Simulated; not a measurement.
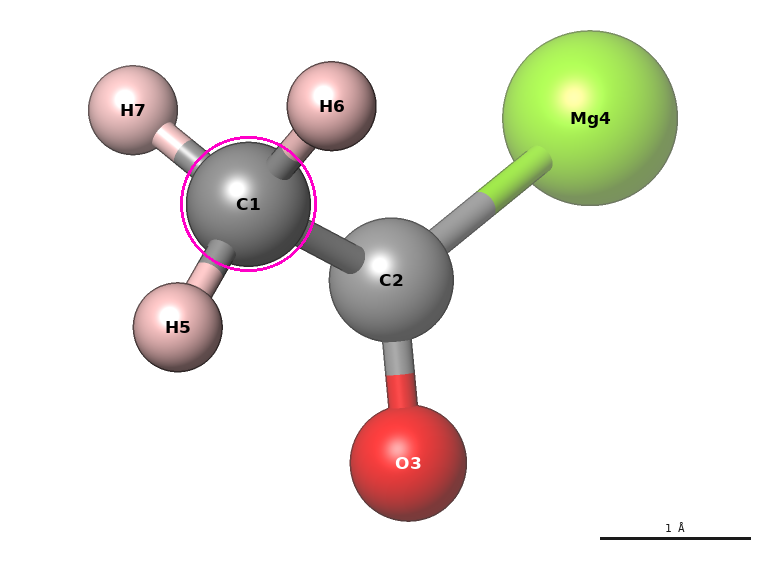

Orthographic view. Depth is shown by fading: the farther an atom, the more it takes the colour of the background. State: charge −1, singlet. The geometry was computed by an optimisation with PBE0-D4/def2-TZVPD. No frequency run is at hand to confirm it as a minimum.

> Name the neighbours of the circled atom.

The circled atom is C1; it is bonded to C2, H5, H6, H7.

> Which atom is farthest from the viewer?

Mg4, 2.0 Å behind the mean position.

> Of C1 and C2, which is nearer the viewer?

C1; the bond to C2 points away from the viewer, so it looks shorter than its 1.53 Å.

> Which two atoms are farthest apart in space?

Mg4 and H5, 4.44 Å.

Run time: the PBE0-D4/def2-TZVPD run behind this (7 atoms in its input) took 18 s (wall time) on 2 threads of Intel Xeon at 2.7 GHz. The host was shared, so the time is rough. The program was a development build.
